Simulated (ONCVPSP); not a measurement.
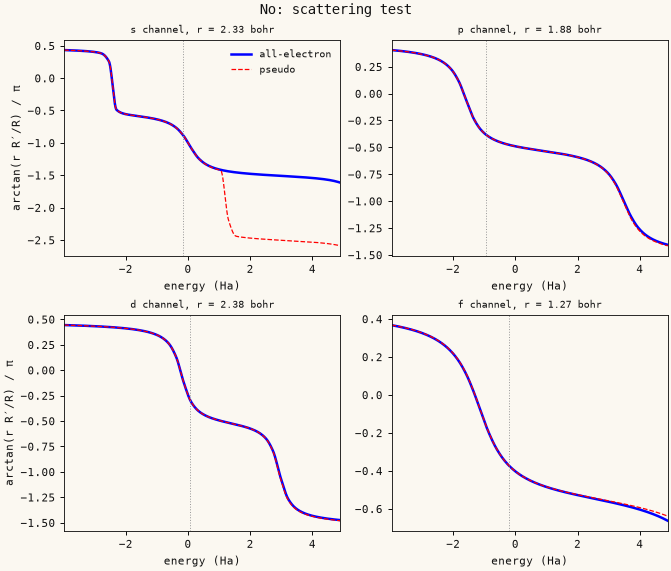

Unwrapped phase arctan(r R′/R) in units of π against energy, all-electron (solid) and pseudo (dashed); the pseudo phase is matched to the all-electron one at the reference energy. Here R(r) is the radial function. A near-vertical step is a level narrower than the spacing of the points behind the curves. The dotted line marks the reference energy of the channel.

Input of ONCVPSP 4.0.1:

```
# ATOM AND REFERENCE CONFIGURATION
# atsym  z   nc   nv     iexc    psfile
  No 102.00   13    4  -109134      upf
#
#   n    l    f
    1    0    2.00
    2    0    2.00
    2    1    6.00
    3    0    2.00
    3    1    6.00
    3    2   10.00
    4    0    2.00
    4    1    6.00
    4    2   10.00
    4    3   14.00
    5    0    2.00
    5    1    6.00
    5    2   10.00
    5    3   14.00
    6    0    2.00
    6    1    6.00
    7    0    2.00
#
# PSEUDOPOTENTIAL AND OPTIMIZATION
# lmax
    3
#
#   l,   rc,      ep,       ncon, nbas, qcut
    0    2.30    0.00    4    9    4.20
    1    1.85    0.00    4    8    7.20
    2    2.35    0.22    5    9    3.80
    3    1.25    0.00    5   10   14.00
#
# LOCAL POTENTIAL
# lloc, lpopt,  rc(5),   dvloc0
    4    2    1.00    3.00
#
# VANDERBILT-KLEINMAN-BYLANDER PROJECTORs
# l, nproj, debl
    0    2    3.80
    1    2    1.40
    2    2    1.35
    3    1    1.00
#
# MODEL CORE CHARGE
# icmod, fcfact, rcfact
    0    0.00    0.00
#
# LOG DERIVATIVE ANALYSIS
# epsh1, epsh2, depsh
   -4.00    5.00    0.02
#
# OUTPUT GRID
# rlmax, drl
    6.00    0.01
#
# TEST CONFIGURATIONS
# ncnf
    4
# nvcnf
#   n    l    f
    4
    5    3   14.00
    6    0    2.00
    6    1    6.00
    7    0    1.00
#
    4
    5    3   14.00
    6    0    2.00
    6    1    6.00
    7    0    0.00
#
    4
    5    3   13.00
    6    0    2.00
    6    1    6.00
    7    0    0.00
#
    4
    5    3   12.00
    6    0    2.00
    6    1    6.00
    7    0    0.00
#
```

Command:
```bash
oncvpsp.x < No.dat > No.out
```

Functional and relativity: PW91, scalar-relativistic.

In the d channel the program set the typed energies aside and used 0.050, 1.400 Ha.

> Is there a sign of a ghost state?

Going away from the reference energies, the phases part by more than π/2 in: s at about 1.2 Ha (above its reference energy, pseudo phase lower, at the flagged ghost). Such a step is either a state that only one of the two atoms has or an ordinary level shifted in energy. The separate test gives: no bound ghost flagged; GHOST(+) flagged for s at 35.4 eV, p at 201.7 eV.

> Give the range of good agreement (0.05 rad in phase) for each channel.

s: up to about 1.1 Ha; p: up to about 3.4 Ha; d: over the whole range drawn; f: up to about 4.5 Ha.

> Which channel departs first above its reference energy?

The s channel: its phase error passes 0.05 rad 1.2 Ha above its reference energy, against 4.3 Ha for p.

The ONCVPSP run behind this took 7.2 s of wall time on one thread (processor not recorded).
